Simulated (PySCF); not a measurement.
# One shape, several levels: triplet GeClF

Wanted: a comparison of 6 runs (U-r2SCAN/def2-TZVP, U-revPBE/def2-TZVP, UB2PLYP/def2-TZVP, UBHLYP/def2-TZVP, UCAM-B3LYP/def2-TZVP, UM06-2X/def2-TZVP) of triplet GeClF. Input form: a Python script.

The results are computed with PySCF 2.14.0.

1 further run of the same task is left out (set aside as unsound or not needed).

## Step 1: Starting point

The species is GeClF (3 atoms), meant as a triplet with charge 0. As SMILES of the parent species, `[F][Ge][Cl]`. The coordinates come from a PBE0-D4/def2-TZVP relaxation. That shape belongs to the parent species and isn't relaxed for this state.

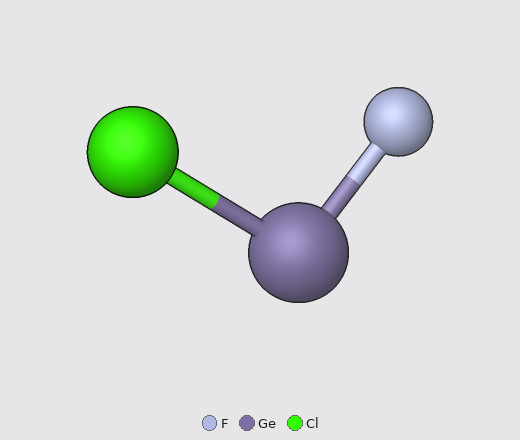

Viewed from a chosen angle; fluorine light blue, germanium purple, chlorine green.

## Step 2: The energy at U-r2SCAN/def2-TZVP (run 1)

run.py

```python
from pyscf import gto, dft

molecule = gto.Mole()
molecule.atom = '''
F      0.208626     2.680954     0.389662
Ge    -1.441483     0.067274    -0.775355
Cl     1.212448    -2.870683     0.360938
'''
molecule.basis = 'def2-tzvp'
molecule.spin = 2
molecule.unit = 'bohr'
molecule.verbose = 3
molecule.max_memory = 1860
molecule.build()

mf = dft.UKS(molecule)
mf.xc = 'r2scan'
mf.grids.level = 5
mf.conv_tol = 1e-10
mf.kernel()
if not mf.converged:
    mf = mf.newton().run(mf.mo_coeff, mf.mo_occ)

e_final = mf.e_tot
print('Final energy', e_final)
```

The run is started by

```console
$ OMP_NUM_THREADS=1 python run.py
```

Log:

```text
WARN: HOMO -0.112734851176505 >= LUMO -0.281373053986513

WARN: HOMO -0.16458427233295 >= LUMO -0.200927645145881

WARN: HOMO -0.170730512681388 >= LUMO -0.253834910567269

WARN: HOMO -0.159939623547665 >= LUMO -0.246357997257412

WARN: HOMO -0.175299629329963 >= LUMO -0.249936337225861

WARN: HOMO -0.170714031102449 >= LUMO -0.246491492892126

WARN: HOMO -0.170738311364254 >= LUMO -0.244015748781848

WARN: HOMO -0.171152140203191 >= LUMO -0.243877679880008

WARN: HOMO -0.171142403130077 >= LUMO -0.243784543078931

WARN: HOMO -0.171123675452399 >= LUMO -0.243753291687476

WARN: HOMO -0.171135132434706 >= LUMO -0.243762932819699

WARN: HOMO -0.171133912899258 >= LUMO -0.24376380484977

WARN: HOMO -0.171134173427497 >= LUMO -0.243765166646213

WARN: HOMO -0.171134007554969 >= LUMO -0.243764727322201

converged SCF energy = -2636.99781071291  <S^2> = 2.0050679  2S+1 = 3.0033767
Final energy -2636.997810712914
```

It took 71 s on 1 thread of Arm Neoverse V1, shared host; peak memory 0.68 GiB.

## Step 3: A single-point energy at U-revPBE/def2-TZVP (run 2)

calc.py

```python
from pyscf import gto, dft

mol = gto.Mole()
mol.atom = 'F 0.110400 1.418700 0.206200; Ge -0.762800 0.035600 -0.410300; Cl 0.641600 -1.519100 0.191000'
mol.spin = 2
mol.max_memory = 1860
mol.basis = 'def2-tzvp'
mol.verbose = 4
mol.build()

myscf = dft.UKS(mol)
myscf.xc = 'revpbe'
myscf.grids.level = 5
myscf.conv_tol = 1e-10
myscf.kernel()
if not myscf.converged:
    myscf = myscf.newton().run(myscf.mo_coeff, myscf.mo_occ)

e_tot = myscf.e_tot
print('E(%s) = %.9f' % ('REVPBE', e_tot))
```

The run is started by

```console
$ OMP_NUM_THREADS=1 python calc.py
```

Log:

```text
PySCF version 2.14.0

[INPUT] num. atoms = 3
[INPUT] num. electrons = 58
[INPUT] charge = 0
[INPUT] spin (= nelec alpha-beta = 2S) = 2
[INPUT] symmetry False subgroup None
[INPUT] Mole.unit = angstrom
[INPUT] Symbol           X                Y                Z      unit          X                Y                Z       unit  Magmom
[INPUT]  1 F      0.110400000000   1.418700000000   0.206200000000 AA    0.208625764152   2.680954452920   0.389661526885 Bohr   0.0
[INPUT]  2 Ge    -0.762800000000   0.035600000000  -0.410300000000 AA   -1.441483087818   0.067274250035  -0.775354628909 Bohr   0.0
[INPUT]  3 Cl     0.641600000000  -1.519100000000   0.191000000000 AA    1.212448281521  -2.870682955827   0.360937689792 Bohr   0.0

nuclear repulsion = 246.377352051105
number of shells = 40
number of NR pGTOs = 209
number of NR cGTOs = 116
basis = def2-tzvp
ecp = {}

[... 36 lines left out ...]
[... the frontier-level lines of each cycle are left out ...]
[... 5 lines left out ...]
[... 5 lines left out ...]
[... 5 lines left out ...]
[... 5 lines left out ...]
[... 5 lines left out ...]
[... 5 lines left out ...]
[... 5 lines left out ...]
[... 5 lines left out ...]
[... 5 lines left out ...]

cycle= 10 E= -2636.80017780216  delta_E= -1.69e-07  |g|= 0.000229  |ddm|= 0.000596


cycle= 11 E= -2636.8001778406  delta_E= -3.84e-08  |g|= 3.38e-05  |ddm|= 0.000298


cycle= 12 E= -2636.80017784117  delta_E= -5.66e-10  |g|= 1.07e-05  |ddm|= 3.61e-05


cycle= 13 E= -2636.80017784121  delta_E= -4.14e-11  |g|= 5.24e-06  |ddm|= 1.79e-05


Extra cycle  E= -2636.80017784119  delta_E= 1.82e-11  |g|= 7.86e-06  |ddm|= 1.24e-05
converged SCF energy = -2636.80017784119  <S^2> = 2.0025979  2S+1 = 3.0017315
E(REVPBE) = -2636.800177841
```

Run time: 31 s. Hardware: 1 thread of Arm Neoverse V1, shared host; peak memory 0.64 GiB.

Runs 3 to 5 aren't shown in full; the table further down has their settings and results.

## Step 4: A single-point energy at UM06-2X/def2-TZVP (run 6)

geometry.xyz

```xyz
3
ClFGe
F      0.110400     1.418700     0.206200
Ge    -0.762800     0.035600    -0.410300
Cl     0.641600    -1.519100     0.191000
```

run.py

```python
from pyscf import gto, dft

molecule = gto.M(
    atom='geometry.xyz',
    max_memory=1860,
    spin=2,
    basis='def2-tzvp',
    verbose=4,
)

mf = dft.UKS(molecule, xc='m06-2x')
mf.grids.level = 5
mf.conv_tol = 1e-10
mf.kernel()
if not mf.converged:
    mf = mf.newton().run(mf.mo_coeff, mf.mo_occ)

e_final = mf.e_tot
print('E(%s) = %.9f' % ('M06-2X', e_final))
```

The run is started by

```console
$ OMP_NUM_THREADS=1 python run.py
```

Log:

```text
PySCF version 2.14.0

[INPUT] num. atoms = 3
[INPUT] num. electrons = 58
[INPUT] charge = 0
[INPUT] spin (= nelec alpha-beta = 2S) = 2
[INPUT] symmetry False subgroup None
[INPUT] Mole.unit = angstrom
[INPUT] Symbol           X                Y                Z      unit          X                Y                Z       unit  Magmom
[INPUT]  1 F      0.110400000000   1.418700000000   0.206200000000 AA    0.208625764152   2.680954452920   0.389661526885 Bohr   0.0
[INPUT]  2 Ge    -0.762800000000   0.035600000000  -0.410300000000 AA   -1.441483087818   0.067274250035  -0.775354628909 Bohr   0.0
[INPUT]  3 Cl     0.641600000000  -1.519100000000   0.191000000000 AA    1.212448281521  -2.870682955827   0.360937689792 Bohr   0.0

nuclear repulsion = 246.377352051105
number of shells = 40
number of NR pGTOs = 209
number of NR cGTOs = 116
basis = def2-tzvp
ecp = {}

[... 35 lines left out ...]
WARN: HOMO -0.0801291325232896 >= LUMO -0.291554888493749
[... 5 lines left out ...]
WARN: HOMO -0.266150360343111 >= LUMO -0.266246108703776
[... 58 lines left out ...]
converged SCF energy = -2637.03808390989  <S^2> = 2.0054658  2S+1 = 3.0036417
E(M06-2X) = -2637.038083910
```

It took 86 s on 1 thread of Arm Neoverse V1, shared host; peak memory 0.68 GiB.

## Step 5: All runs side by side

```csv
run,level,frozen core orbitals,energy (Eh),dipole moment (D),HOMO energy (eV),⟨S²⟩,wall time
1,U-r2SCAN/def2-TZVP,–,-2636.997811,1.99,-4.66,2.005,71 s
2,U-revPBE/def2-TZVP,–,-2636.800178,1.78,-4.22,2.003,31 s
3,UB2PLYP/def2-TZVP,15,-2636.523453,2.38,-6.42,2.008,43 s
4,UBHLYP/def2-TZVP,–,-2637.016775,2.35,-6.37,2.008,39 s
5,UCAM-B3LYP/def2-TZVP,–,-2637.184178,2.15,-6.60,2.006,65 s
6,UM06-2X/def2-TZVP,–,-2637.038084,2.37,-6.46,2.005,86 s
```

## Step 6: Summary of results

| quantity | value |
| --- | --- |
| run 6: total energy | -2637.03808 Eh |
| run 6: dipole moment | 2.37 D |
| run 6: HOMO energy (highest over α and β) | -6.46 eV |
| run 6: LUMO energy (lowest over α and β) | -5.64 eV |
| run 6: ⟨S²⟩ | 2.005 |

In words: The dipole moment (its size) runs from 1.78 D (U-revPBE/def2-TZVP) to 2.38 D (UB2PLYP/def2-TZVP). A double hybrid's value is that of its SCF part. Totals of different functionals can't be ranked against each other. All runs together took 5.6 min, the longest 86 s.
